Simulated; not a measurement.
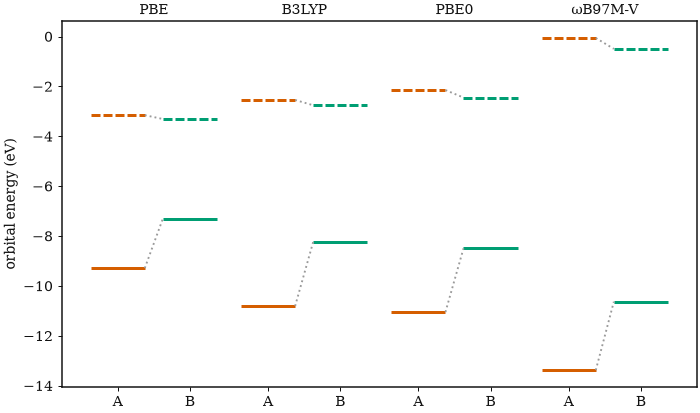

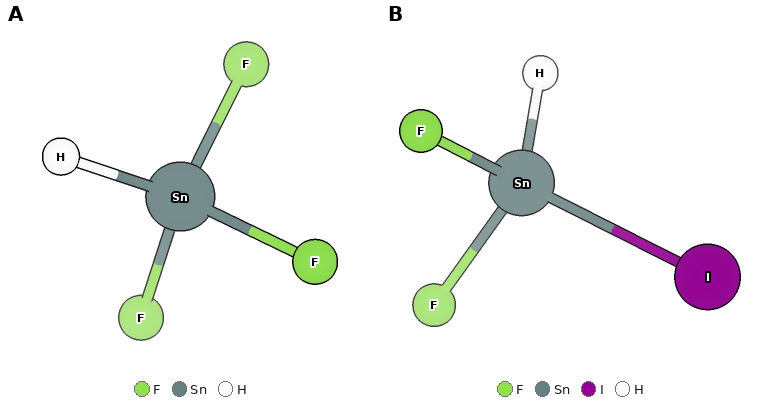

One change: A, SnHF₃ (SMILES [F][SnH]([F])[F]), becomes B, SnHIF₂ (SMILES [F][SnH]([F])[I]). F on Sn is replaced by I. HOMO (solid) and LUMO (dashed) computed in def2-TZVPP at PBE0-D4/def2-TZVP geometries, both minima by their frequencies, gas phase.

**What does the change do to HOMO and LUMO?**

PBE: the HOMO rises by 1.98 eV, the LUMO falls by 0.15 eV, and the separation goes from 6.13 to 4.00 eV. B3LYP: the HOMO rises by 2.57 eV, the LUMO falls by 0.21 eV, and the separation goes from 8.26 to 5.48 eV. PBE0: the HOMO rises by 2.55 eV, the LUMO falls by 0.30 eV, and the separation goes from 8.90 to 6.05 eV. ωB97M-V: the HOMO rises by 2.75 eV, the LUMO falls by 0.44 eV, and the separation goes from 13.32 to 10.14 eV.

**Do the functionals agree on the effect?**

They agree on the direction for both levels; the HOMO shift lies between 1.98 and 2.75 eV and the LUMO shift between −0.44 and −0.15 eV, while the separations themselves differ by up to 7.2 eV between functionals.

Known limits of this run: core potentials past krypton; spin-orbit coupling is left out, and with Sn and I it can shift these values.
